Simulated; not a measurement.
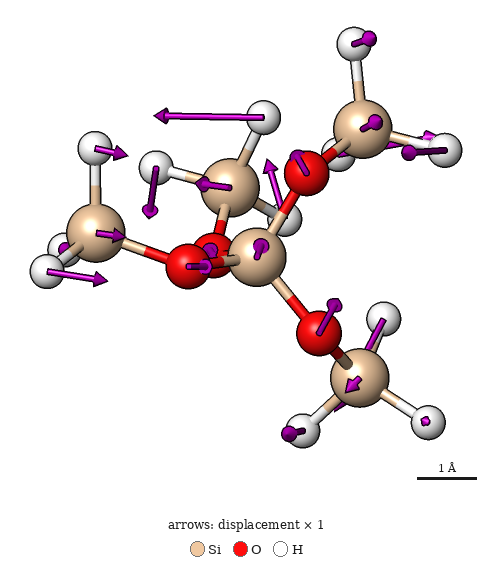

A relaxation of Si$_{5}$H$_{12}$O$_{4}$. The starting structure is drawn; purple arrows show the displacements, at their true length. The two geometries are superimposed by the best rigid fit.

A ball-and-stick model, seen at a tilt.

The run prepares the start of a later molecular dynamics calculation, from a guessed geometry.

Method: RHF/STO-3G. Settings: no spin polarisation; force threshold 0.02 eV/Å; at most 40 steps.

### Atoms of which element are displaced furthest, and by how much?

Hydrogen: up to 2.07 Å, against 1.20 Å for oxygen.

### What did the optimiser do to the structure, and how much energy did it gain?

An H atom moves most after the best rigid fit: 2.07 Å. By element the largest moves are H 2.07 Å, O 1.20 Å, Si 0.87 Å. Near-neighbour distances that change, for instance: H–Si 1.985 → 4.779 Å, H–Si 2.065 → 4.707 Å, Si–Si 3.046 → 4.594 Å, O–Si 1.679 → 1.619 Å. Among the angles between lasting bonds that change: Si–O–Si 125.0° → 130.8°, Si–O–Si 125.0° → 129.6°, Si–O–Si 125.0° → 129.3°. Among other motions, groups turn about O–Si by about 100°, O–Si by about 80°, O–Si by about 50°. Over 26 geometry steps the energy falls by 337.7 kJ/mol. The largest force component goes from 4.6 to 0.0046 eV/Å. The forces were under the threshold at step 13 (counted from 0), but the run went on from there.

Limits of the set-up: Hartree-Fock leaves out electron correlation; STO-3G is a minimal basis, so the numbers are rough.

Time and hardware: a run of the calculation behind this (21 atoms in its input) took 2.2 min of wall time on one thread of Intel Xeon Platinum 8488C (Sapphire Rapids), with a peak memory of 0.25 GiB. Command: `dft run input.yaml --threads 1 --pin off --max-ram 2048MiB --backend cpu --events-out ev --progress --plain --runs-dir out`. The host was shared, so the time is rough. The program was a development build.
